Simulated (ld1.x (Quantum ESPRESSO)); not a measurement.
# A PAW potential for V, from input to tests, part 2 of 2

Task: generate the file, and judge it by its errors in other configurations, its logarithmic derivatives, its ghosts and its cutoff.

ld1.x (Quantum ESPRESSO) 7.5; PBE, scalar-relativistic. The steps go on from the part before.

## (3) Transferability test

V.test.in

```
 &input
   title='V', zed=23., rel=1, dft='PBE', iswitch=2,
   config='[Ar] 3d3 4s1.5 4p0.5'
 /
 &test
   file_pseudo='V.UPF', nconf=8,
   configts(1)='3s2 3p6 3d3 4s1.5 4p0.5',
   configts(2)='3s2 3p6 3d3 4s2 4p0',
   configts(3)='3s2 3p6 3d3 4s1 4p0',
   configts(4)='3s2 3p6 3d3 4s0 4p0',
   configts(5)='3s2 3p6 3d4 4s1 4p0',
   configts(6)='3s1 3p6 3d3 4s2 4p0',
   configts(7)='3s2 3p6 3d4 4s0 4p0',
   configts(8)='3s2 3p5 3d3 4s2 4p0'
 /
```

Launch:

```bash
$ ld1.x < V.test.in > V.test.out
```

V.test.out, the pseudopotential blocks:

```text
     ---------------------- Testing the pseudopotential ----------------------

     V
     scalar relativistic calculation

     atomic number is 23.00   valence charge is 13.00
     dft =SLA  PW   PBX  PBC   lsd =0 sic =0 latt =0  beta=0.20 tr2=1.0E-14
     mesh =1181 r(mesh) = 100.93793 xmin = -7.00 dx = 0.01250

     n l     nl             e AE (Ry)        e PS (Ry)    De AE-PS (Ry)
     1 0     3S   1( 2.00)       -5.21608       -5.21605       -0.00003
     2 1     3P   1( 6.00)       -3.29092       -3.29090       -0.00003
     3 2     3D   1( 3.00)       -0.43034       -0.43032       -0.00002
     2 0     4S   1( 1.50)       -0.37779       -0.37778       -0.00001
     3 1     4P   1( 0.50)       -0.13165       -0.13165       -0.00000

     eps = 5.7E-16  iter =  6

     Etot =   -1897.891466 Ry,    -948.945733 Ha,  -25822.128867 eV
     Etotps =  -213.295383 Ry,    -106.647692 Ha,   -2902.031530 eV

     Ekin =     166.162829 Ry,      83.081415 Ha,    2260.760465 eV
     Encl =    -405.074545 Ry,    -202.537272 Ha,   -5511.319950 eV
     Ehrt =     115.795918 Ry,      57.897959 Ha,    1575.483725 eV
     Ecxc =     -90.179586 Ry,     -45.089793 Ha,   -1226.955770 eV
     (Ecc =      -0.458985 Ry,      -0.229493 Ha,      -6.244809 eV)

     ---------------------- End of pseudopotential test ----------------------

     ---------------------- Testing the pseudopotential ----------------------

     V
     scalar relativistic calculation

     atomic number is 23.00   valence charge is 13.00
     dft =SLA  PW   PBX  PBC   lsd =0 sic =0 latt =0  beta=0.20 tr2=1.0E-14
     mesh =1181 r(mesh) = 100.93793 xmin = -7.00 dx = 0.01250

     n l     nl             e AE (Ry)        e PS (Ry)    De AE-PS (Ry)
     1 0     3S   1( 2.00)       -5.16220       -5.16134       -0.00085
     2 1     3P   1( 6.00)       -3.23697       -3.23618       -0.00078
     3 2     3D   1( 3.00)       -0.37958       -0.37912       -0.00047
     2 0     4S   1( 2.00)       -0.34559       -0.34563        0.00004
     3 1     4P   1( 0.00)       -0.10613       -0.10612       -0.00000

     eps = 7.9E-15  iter = 12

     Etot =   -1898.012815 Ry,    -949.006408 Ha,  -25823.779905 eV
     Etotps =  -213.416752 Ry,    -106.708376 Ha,   -2903.682829 eV
     dEtot_ae =      -0.121349 Ry
     dEtot_ps =      -0.121368 Ry,   Delta E=       0.000019 Ry

     Ekin =     166.444577 Ry,      83.222288 Ha,    2264.593831 eV
     Encl =    -406.095604 Ry,    -203.047802 Ha,   -5525.212161 eV
     Ehrt =     116.464226 Ry,      58.232113 Ha,    1584.576524 eV
     Ecxc =     -90.229951 Ry,     -45.114975 Ha,   -1227.641023 eV
     (Ecc =      -0.458985 Ry,      -0.229493 Ha,      -6.244809 eV)

     ---------------------- End of pseudopotential test ----------------------

     ---------------------- Testing the pseudopotential ----------------------

     V
     scalar relativistic calculation

     atomic number is 23.00   valence charge is 13.00
     dft =SLA  PW   PBX  PBC   lsd =0 sic =0 latt =0  beta=0.20 tr2=1.0E-14
     mesh =1181 r(mesh) = 100.93793 xmin = -7.00 dx = 0.01250

     n l     nl             e AE (Ry)        e PS (Ry)    De AE-PS (Ry)
     1 0     3S   1( 2.00)       -5.72074       -5.72152        0.00078
     2 1     3P   1( 6.00)       -3.79624       -3.79698        0.00074
     3 2     3D   1( 3.00)       -0.92848       -0.92892        0.00044
     2 0     4S   1( 1.00)       -0.80115       -0.80111       -0.00004
     3 1     4P   1( 0.00)       -0.50232       -0.50237        0.00004

     eps = 9.4E-15  iter = 11

     Etot =   -1897.444328 Ry,    -948.722164 Ha,  -25816.045246 eV
     Etotps =  -212.848220 Ry,    -106.424110 Ha,   -2895.947559 eV
     dEtot_ae =       0.447138 Ry
     dEtot_ps =       0.447164 Ry,   Delta E=      -0.000026 Ry

     Ekin =     165.556019 Ry,      82.778009 Ha,    2252.504384 eV
     Encl =    -398.067587 Ry,    -199.033794 Ha,   -5415.985436 eV
     Ehrt =     109.549439 Ry,      54.774720 Ha,    1490.496053 eV
     Ecxc =     -89.886090 Ry,     -44.943045 Ha,   -1222.962560 eV
     (Ecc =      -0.458985 Ry,      -0.229493 Ha,      -6.244809 eV)

     ---------------------- End of pseudopotential test ----------------------

     ---------------------- Testing the pseudopotential ----------------------

     V
     scalar relativistic calculation

     atomic number is 23.00   valence charge is 13.00
     dft =SLA  PW   PBX  PBC   lsd =0 sic =0 latt =0  beta=0.20 tr2=1.0E-14
     mesh =1181 r(mesh) = 100.93793 xmin = -7.00 dx = 0.01250

     n l     nl             e AE (Ry)        e PS (Ry)    De AE-PS (Ry)
     1 0     3S   1( 2.00)       -6.37798       -6.38005        0.00207
     2 1     3P   1( 6.00)       -4.45281       -4.45477        0.00196
     3 2     3D   1( 3.00)       -1.56677       -1.56806        0.00129
     2 0     4S   1( 0.00)       -1.30829       -1.30826       -0.00002
     3 1     4P   1( 0.00)       -0.95286       -0.95331        0.00046

     eps = 5.1E-15  iter = 13

     Etot =   -1896.393595 Ry,    -948.196797 Ha,  -25801.749288 eV
     Etotps =  -211.797456 Ry,    -105.898728 Ha,   -2881.651184 eV
     dEtot_ae =       1.497871 Ry
     dEtot_ps =       1.497928 Ry,   Delta E=      -0.000056 Ry

     Ekin =     164.255612 Ry,      82.127806 Ha,    2234.811445 eV
     Encl =    -388.547338 Ry,    -194.273669 Ha,   -5286.455848 eV
     Ehrt =     102.022058 Ry,      51.011029 Ha,    1388.080809 eV
     Ecxc =     -89.527787 Ry,     -44.763893 Ha,   -1218.087590 eV
     (Ecc =      -0.458985 Ry,      -0.229493 Ha,      -6.244809 eV)

     ---------------------- End of pseudopotential test ----------------------

     ---------------------- Testing the pseudopotential ----------------------

     V
     scalar relativistic calculation

     atomic number is 23.00   valence charge is 13.00
     dft =SLA  PW   PBX  PBC   lsd =0 sic =0 latt =0  beta=0.20 tr2=1.0E-14
     mesh =1181 r(mesh) = 100.93793 xmin = -7.00 dx = 0.01250

     n l     nl             e AE (Ry)        e PS (Ry)    De AE-PS (Ry)
     1 0     3S   1( 2.00)       -4.89320       -4.90032        0.00712  !
     2 1     3P   1( 6.00)       -2.97908       -2.98575        0.00667  !
     3 2     3D   1( 4.00)       -0.17849       -0.18040        0.00192
     2 0     4S   1( 1.00)       -0.28474       -0.28295       -0.00179
     3 1     4P   1( 0.00)       -0.07731       -0.07671       -0.00060

     eps = 1.3E-15  iter = 14

     Etot =   -1897.969752 Ry,    -948.984876 Ha,  -25823.194002 eV
     Etotps =  -213.375990 Ry,    -106.687995 Ha,   -2903.128240 eV
     dEtot_ae =      -0.078286 Ry
     dEtot_ps =      -0.080607 Ry,   Delta E=       0.002321 Ry

     Ekin =     163.901791 Ry,      81.950895 Ha,    2229.997464 eV
     Encl =    -406.202405 Ry,    -203.101203 Ha,   -5526.665269 eV
     Ehrt =     119.373536 Ry,      59.686768 Ha,    1624.159704 eV
     Ecxc =     -90.448912 Ry,     -45.224456 Ha,   -1230.620140 eV
     (Ecc =      -0.458985 Ry,      -0.229493 Ha,      -6.244809 eV)

     ---------------------- End of pseudopotential test ----------------------

     ---------------------- Testing the pseudopotential ----------------------

     V
     scalar relativistic calculation

     atomic number is 23.00   valence charge is 13.00
     dft =SLA  PW   PBX  PBC   lsd =0 sic =0 latt =0  beta=0.20 tr2=1.0E-14
     mesh =1181 r(mesh) = 100.93793 xmin = -7.00 dx = 0.01250

     n l     nl             e AE (Ry)        e PS (Ry)    De AE-PS (Ry)
     1 0     3S   1( 1.00)       -6.26440       -6.22936       -0.03504  !
     2 1     3P   1( 6.00)       -4.31725       -4.28647       -0.03078  !
     3 2     3D   1( 3.00)       -1.36728       -1.34117       -0.02610  !
     2 0     4S   1( 2.00)       -0.93168       -0.93161       -0.00007
     3 1     4P   1( 0.00)       -0.59102       -0.58912       -0.00190

     eps = 4.5E-15  iter = 19

     Etot =   -1892.321851 Ry,    -946.160925 Ha,  -25746.350392 eV
     Etotps =  -207.741605 Ry,    -103.870803 Ha,   -2826.468529 eV
     dEtot_ae =       5.569615 Ry
     dEtot_ps =       5.553778 Ry,   Delta E=       0.015837 Ry

     Ekin =     165.137632 Ry,      82.568816 Ha,    2246.811945 eV
     Encl =    -387.913215 Ry,    -193.956607 Ha,   -5277.828159 eV
     Ehrt =     104.179410 Ry,      52.089705 Ha,    1417.433085 eV
     Ecxc =     -89.145433 Ry,     -44.572716 Ha,   -1212.885401 eV
     (Ecc =      -0.458985 Ry,      -0.229493 Ha,      -6.244809 eV)

     ---------------------- End of pseudopotential test ----------------------

     ---------------------- Testing the pseudopotential ----------------------

     V
     scalar relativistic calculation

     atomic number is 23.00   valence charge is 13.00
     dft =SLA  PW   PBX  PBC   lsd =0 sic =0 latt =0  beta=0.20 tr2=1.0E-14
     mesh =1181 r(mesh) = 100.93793 xmin = -7.00 dx = 0.01250

     n l     nl             e AE (Ry)        e PS (Ry)    De AE-PS (Ry)
     1 0     3S   1( 2.00)       -5.37892       -5.39071        0.01178  !
     2 1     3P   1( 6.00)       -3.46785       -3.47910        0.01125  !
     3 2     3D   1( 4.00)       -0.66059       -0.66495        0.00436
     2 0     4S   1( 0.00)       -0.69797       -0.69548       -0.00249
     3 1     4P   1( 0.00)       -0.42853       -0.42731       -0.00122

     eps = 1.8E-15  iter = 18

     Etot =   -1897.483868 Ry,    -948.741934 Ha,  -25816.583212 eV
     Etotps =  -212.892241 Ry,    -106.446121 Ha,   -2896.546503 eV
     dEtot_ae =       0.407598 Ry
     dEtot_ps =       0.403142 Ry,   Delta E=       0.004456 Ry

     Ekin =     162.552496 Ry,      81.276248 Ha,    2211.639376 eV
     Encl =    -398.476013 Ry,    -199.238006 Ha,   -5421.542349 eV
     Ehrt =     113.231303 Ry,      56.615651 Ha,    1540.590355 eV
     Ecxc =     -90.200027 Ry,     -45.100013 Ha,   -1227.233885 eV
     (Ecc =      -0.458985 Ry,      -0.229493 Ha,      -6.244809 eV)

     ---------------------- End of pseudopotential test ----------------------

     ---------------------- Testing the pseudopotential ----------------------

     V
     scalar relativistic calculation

     atomic number is 23.00   valence charge is 13.00
     dft =SLA  PW   PBX  PBC   lsd =0 sic =0 latt =0  beta=0.20 tr2=1.0E-14
     mesh =1181 r(mesh) = 100.93793 xmin = -7.00 dx = 0.01250

     n l     nl             e AE (Ry)        e PS (Ry)    De AE-PS (Ry)
     1 0     3S   1( 2.00)       -6.24089       -6.21235       -0.02854  !
     2 1     3P   1( 5.00)       -4.29524       -4.27066       -0.02458  !
     3 2     3D   1( 3.00)       -1.34786       -1.32664       -0.02122  !
     2 0     4S   1( 2.00)       -0.93090       -0.93085       -0.00004
     3 1     4P   1( 0.00)       -0.59090       -0.58945       -0.00145

     eps = 2.2E-15  iter = 21

     Etot =   -1894.268293 Ry,    -947.134146 Ha,  -25772.833087 eV
     Etotps =  -209.683900 Ry,    -104.841950 Ha,   -2852.894801 eV
     dEtot_ae =       3.623173 Ry
     dEtot_ps =       3.611483 Ry,   Delta E=       0.011690 Ry

     Ekin =     165.968097 Ry,      82.984049 Ha,    2258.111000 eV
     Encl =    -390.798075 Ry,    -195.399037 Ha,   -5317.078680 eV
     Ehrt =     104.352040 Ry,      52.176020 Ha,    1419.781833 eV
     Ecxc =     -89.205963 Ry,     -44.602981 Ha,   -1213.708954 eV
     (Ecc =      -0.458985 Ry,      -0.229493 Ha,      -6.244809 eV)

     ---------------------- End of pseudopotential test ----------------------
```

Excitation and ionisation energies from 3s2 3p6 3d3 4s1.5 4p0.5, with the error of the potential.

```tsv
valence configuration	charge	ΔE all-electron (eV)	error AE − PS (meV)
3s2 3p6 3d3 4s2 4p0	0	-1.651	+0.3
3s2 3p6 3d3 4s1 4p0	+1	6.084	-0.4
3s2 3p6 3d3 4s0 4p0	+2	20.380	-0.8
3s2 3p6 3d4 4s1 4p0	0	-1.065	+32
3s1 3p6 3d3 4s2 4p0	+1	75.778	+215
3s2 3p6 3d4 4s0 4p0	+1	5.546	+61
3s2 3p5 3d3 4s2 4p0	+1	49.296	+159
```

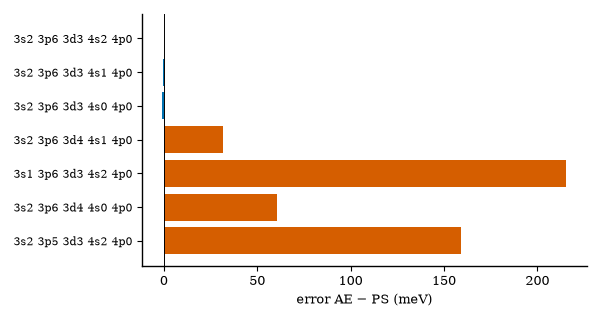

Error of the potential in each test configuration.

## (4) Scattering by logarithmic derivatives

Taken from the files of the generation run. The phase is arctan(r·u′/u) with u = r·R, unwrapped, with energies in Ry. A pole is an energy at which the radial function vanishes at the test radius. The pseudo phase is shifted by a multiple of π to meet the all-electron one at the reference energy. Levels narrower than the energy grid can be missing from the poles. Left out: p, where the overlap operator is not positive , so their phases aren't trusted. The last column is the largest difference on the grid between −1 and +1 Ry.

| channel | radius (bohr) | reference (Ry) | poles AE | poles PS | window around the reference with phases within 0.05 rad (Ry) | largest difference near zero (rad) |
| --- | --- | --- | --- | --- | --- | --- |
| s | 1.86 | -0.38 | -4.90 | -4.90 | the whole range | 0.000 |
| d | 1.86 | -0.43 | 0.46 | 0.46 | the whole range | 0.000 |

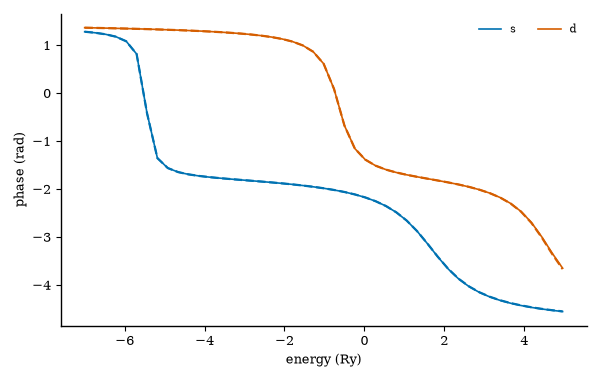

All-electron (solid) and pseudo (dashed) phases against energy.

## (5) Cutoff and ghost test in a Bessel basis

This step uses the generator's waves and projectors in a separate script. Basis: spherical Bessel functions vanishing at 20 bohr, q² up to the cutoff; potential fixed at the reference.

No cutoffs are read. The overlap operator is not positive in p (lowest eigenvalue -1.018), so the test is not defined there. The ghost test is not conclusive.

## (6) Results

The summary covers parts 1 to 2.

| quantity | value |
| --- | --- |
| cutoffs | not determined |
| bound ghosts | not determined |
| largest test error (AE − PS) | +215 meV, for 3s1 3p6 3d3 4s2 4p0 |
| largest phase difference near zero energy, channels read | 0.000 rad |
| lowest eigenvalue of the overlap (Bessel basis) | -1.018 (p) |
| density cutoff estimated by the generator | 255 Ry |

What this shows: The overlap operator is not positive definite in p, so a plane-wave run would break down once the basis is large enough. The worst unpolarised test, 3s1 3p6 3d3 4s2 4p0, is off by 215 meV on 75.8 eV; by total energies transferability rates as fair for so large an energy. That test lies far up in energy; among those under 40 eV, nearer to bonding, the largest error is 61 meV. No cutoffs are read. Ghosts could not be judged. Near zero energy the phases of the channels with partial waves that could be evaluated agree within 0.001 rad. All of this concerns the isolated atom, not yet a solid.

The calculation behind this needed 2.1 s (wall time) on one thread of Arm Neoverse V1. The machine was shared, so the time is rough.
